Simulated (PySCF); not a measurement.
# S2F2 (Thio-thionyl fluoride) at BCCD(T)/STO-3G

Aim: the energy change on altering one bond length of S2F2 (Thio-thionyl fluoride) at BCCD(T)/STO-3G, from 2 runs. The job is set up through a Python script.

The calculation is run with PySCF 2.14.0.

8 further runs of the same task are left out: 8 set aside as unsound or not needed.

### Step 1. The system as given

S2F2: 4 atoms, total charge 0, spin state singlet. As SMILES, `FS(F)=S`. Geometry: relaxed at GFN2-xTB.

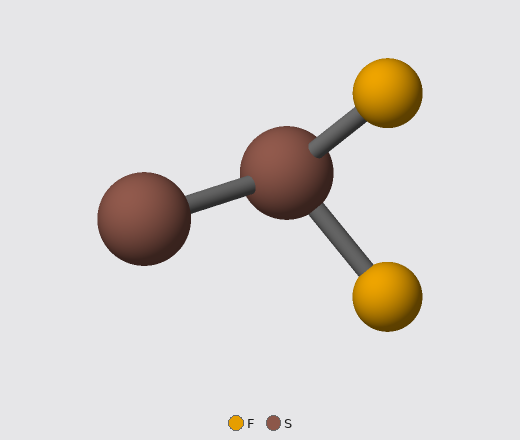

Viewed from a chosen angle; fluorine amber, sulfur brown.

### Step 2. A single-point energy at BCCD(T)/STO-3G

job.py reads:

```python
from pyscf import gto, cc
from pyscf.cc.bccd import bccd_kernel_

molecule = gto.Mole()
molecule.atom = [
    ('F', (0.766610, 0.341640, 1.237090)),
    ('S', (-0.514710, -0.073220, 0.231030)),
    ('F', (0.333030, -1.428520, -0.291570)),
    ('S', (-0.584940, 1.160090, -1.176550)),
]
molecule.max_memory = 1860
molecule.charge = 0
molecule.verbose = 3
molecule.basis = 'sto-3g'
molecule.build()

hf = molecule.RHF()
hf.conv_tol = 1e-10
hf.kernel()
if not hf.converged:
    hf = hf.newton().run(hf.mo_coeff, hf.mo_occ)

mycc = cc.CCSD(hf, frozen=12).run()
mycc = bccd_kernel_(mycc, diis=True)
e_t = mycc.ccsd_t()
energy = mycc.e_tot + e_t
print('Final energy', energy)
```

Launch:

```
$ OMP_NUM_THREADS=1 python job.py
```

The program printed:

```text
converged SCF energy = -982.243348556635
E(CCSD) = -982.375680635184  E_corr = -0.1323320785487979
BCCD loop starts.

******** <class 'pyscf.cc.ccsd.CCSD'> ********
CC2 = 0
CCSD nocc = 13, nmo = 16
frozen orbitals 12
max_cycle = 50
direct = 0
conv_tol = 1e-07
conv_tol_normt = 1e-05
diis_space = 6
diis_start_cycle = 0
diis_start_energy_diff = 1e+09
Init E_corr(CCSD) = -0.131809209787899
cycle = 1  E_corr(CCSD) = -0.146949742214379  dE = -0.0151405324  norm(t1,t2) = 0.0901645
cycle = 2  E_corr(CCSD) = -0.138538803720802  dE = 0.00841093849  norm(t1,t2) = 0.0325856
cycle = 3  E_corr(CCSD) = -0.140507317075498  dE = -0.00196851335  norm(t1,t2) = 0.0229214
cycle = 4  E_corr(CCSD) = -0.140221330971241  dE = 0.000285986104  norm(t1,t2) = 0.00843775
cycle = 5  E_corr(CCSD) = -0.140143003809063  dE = 7.83271622e-05  norm(t1,t2) = 0.00179044
cycle = 6  E_corr(CCSD) = -0.140222345392067  dE = -7.9341583e-05  norm(t1,t2) = 0.00071716
cycle = 7  E_corr(CCSD) = -0.140233496819407  dE = -1.11514273e-05  norm(t1,t2) = 0.000181182
cycle = 8  E_corr(CCSD) = -0.14023688981745  dE = -3.39299804e-06  norm(t1,t2) = 7.97595e-05
cycle = 9  E_corr(CCSD) = -0.140236901566146  dE = -1.17486955e-08  norm(t1,t2) = 3.72528e-05
cycle = 10  E_corr(CCSD) = -0.140235604243125  dE = 1.29732302e-06  norm(t1,t2) = 1.25377e-05
cycle = 11  E_corr(CCSD) = -0.140235611730794  dE = -7.48766843e-09  norm(t1,t2) = 5.69347e-06
CCSD converged
E(CCSD) = -982.3737387421882  E_corr = -0.1402356117307936
BCC iter:    0  E:    -982.373738742188  dE:    1.942e-03  |t1|:    1.250e-02

******** <class 'pyscf.cc.ccsd.CCSD'> ********
CC2 = 0
CCSD nocc = 13, nmo = 16
frozen orbitals 12
max_cycle = 50
direct = 0
conv_tol = 1e-07
conv_tol_normt = 1e-05
diis_space = 6
diis_start_cycle = 0
diis_start_energy_diff = 1e+09
Init E_corr(CCSD) = -0.139699597204173
cycle = 1  E_corr(CCSD) = -0.13919450708021  dE = 0.000505090124  norm(t1,t2) = 0.015437
cycle = 2  E_corr(CCSD) = -0.13974062830613  dE = -0.000546121226  norm(t1,t2) = 0.00402516
cycle = 3  E_corr(CCSD) = -0.139533653087036  dE = 0.000206975219  norm(t1,t2) = 0.00242339
cycle = 4  E_corr(CCSD) = -0.139516621879138  dE = 1.70312079e-05  norm(t1,t2) = 0.000376372
cycle = 5  E_corr(CCSD) = -0.139513207152304  dE = 3.41472683e-06  norm(t1,t2) = 0.000105832
cycle = 6  E_corr(CCSD) = -0.139513924258441  dE = -7.17106136e-07  norm(t1,t2) = 5.24002e-05
cycle = 7  E_corr(CCSD) = -0.139514502650029  dE = -5.78391589e-07  norm(t1,t2) = 1.64668e-05
cycle = 8  E_corr(CCSD) = -0.139514675496346  dE = -1.72846317e-07  norm(t1,t2) = 4.98941e-06
cycle = 9  E_corr(CCSD) = -0.139514774427216  dE = -9.89308704e-08  norm(t1,t2) = 2.63898e-06
CCSD converged
E(CCSD) = -982.3738916321943  E_corr = -0.1395147744272163
BCC iter:    1  E:    -982.373891632194  dE:   -1.529e-04  |t1|:    3.395e-03

******** <class 'pyscf.cc.ccsd.CCSD'> ********
CC2 = 0
CCSD nocc = 13, nmo = 16
frozen orbitals 12
max_cycle = 50
direct = 0
conv_tol = 1e-07
conv_tol_normt = 1e-05
diis_space = 6
diis_start_cycle = 0
diis_start_energy_diff = 1e+09
Init E_corr(CCSD) = -0.139624525182824
cycle = 1  E_corr(CCSD) = -0.139845078513337  dE = -0.000220553331  norm(t1,t2) = 0.00340709
cycle = 2  E_corr(CCSD) = -0.139676218295703  dE = 0.000168860218  norm(t1,t2) = 0.00107876
cycle = 3  E_corr(CCSD) = -0.139733030575611  dE = -5.68122799e-05  norm(t1,t2) = 0.000722184
cycle = 4  E_corr(CCSD) = -0.139738120821481  dE = -5.09024587e-06  norm(t1,t2) = 0.000168519
cycle = 5  E_corr(CCSD) = -0.139738427722992  dE = -3.06901511e-07  norm(t1,t2) = 4.57366e-05
cycle = 6  E_corr(CCSD) = -0.139737643149742  dE = 7.8457325e-07  norm(t1,t2) = 1.72135e-05
cycle = 7  E_corr(CCSD) = -0.139737405033673  dE = 2.38116069e-07  norm(t1,t2) = 4.05536e-06
cycle = 8  E_corr(CCSD) = -0.139737426559117  dE = -2.15254438e-08  norm(t1,t2) = 1.70721e-06
CCSD converged
E(CCSD) = -982.3738508292704  E_corr = -0.1397374265591169
BCC iter:    2  E:    -982.373850829270  dE:    4.080e-05  |t1|:    1.139e-04

******** <class 'pyscf.cc.ccsd.CCSD'> ********
CC2 = 0
CCSD nocc = 13, nmo = 16
frozen orbitals 12
max_cycle = 50
direct = 0
conv_tol = 1e-07
conv_tol_normt = 1e-05
diis_space = 6
diis_start_cycle = 0
diis_start_energy_diff = 1e+09
Init E_corr(CCSD) = -0.139742624534558
cycle = 1  E_corr(CCSD) = -0.139752822984228  dE = -1.01984497e-05  norm(t1,t2) = 0.000117931
cycle = 2  E_corr(CCSD) = -0.139749379438694  dE = 3.44354553e-06  norm(t1,t2) = 1.96855e-05
cycle = 3  E_corr(CCSD) = -0.139749046341764  dE = 3.33096931e-07  norm(t1,t2) = 1.0399e-05
cycle = 4  E_corr(CCSD) = -0.139748696201073  dE = 3.50140691e-07  norm(t1,t2) = 3.36302e-06
cycle = 5  E_corr(CCSD) = -0.139748500055091  dE = 1.96145982e-07  norm(t1,t2) = 1.23662e-06
cycle = 6  E_corr(CCSD) = -0.139748514340669  dE = -1.4285578e-08  norm(t1,t2) = 7.44816e-07
CCSD converged
E(CCSD) = -982.3738501846983  E_corr = -0.1397485143406686
BCC iter:    3  E:    -982.373850184698  dE:    6.446e-07  |t1|:    1.381e-05

******** <class 'pyscf.cc.ccsd.CCSD'> ********
CC2 = 0
CCSD nocc = 13, nmo = 16
frozen orbitals 12
max_cycle = 50
direct = 0
conv_tol = 1e-07
conv_tol_normt = 1e-05
diis_space = 6
diis_start_cycle = 0
diis_start_energy_diff = 1e+09
Init E_corr(CCSD) = -0.139748190020807
cycle = 1  E_corr(CCSD) = -0.139747412970825  dE = 7.77049981e-07  norm(t1,t2) = 1.31963e-05
cycle = 2  E_corr(CCSD) = -0.139747661783079  dE = -2.48812253e-07  norm(t1,t2) = 2.40286e-06
cycle = 3  E_corr(CCSD) = -0.139747719995506  dE = -5.82124274e-08  norm(t1,t2) = 1.52893e-06
CCSD converged
E(CCSD) = -982.3738502125073  E_corr = -0.139747719995506
BCC iter:    4  E:    -982.373850212507  dE:   -2.781e-08  |t1|:    5.969e-07
CCSD(T) correction = -0.00918851472330193
Final energy -982.3830387272305
```

It took 1.2 s on 1 thread of Arm Neoverse V1, shared host; peak memory 0.12 GiB.

[end of part 1 of 2]
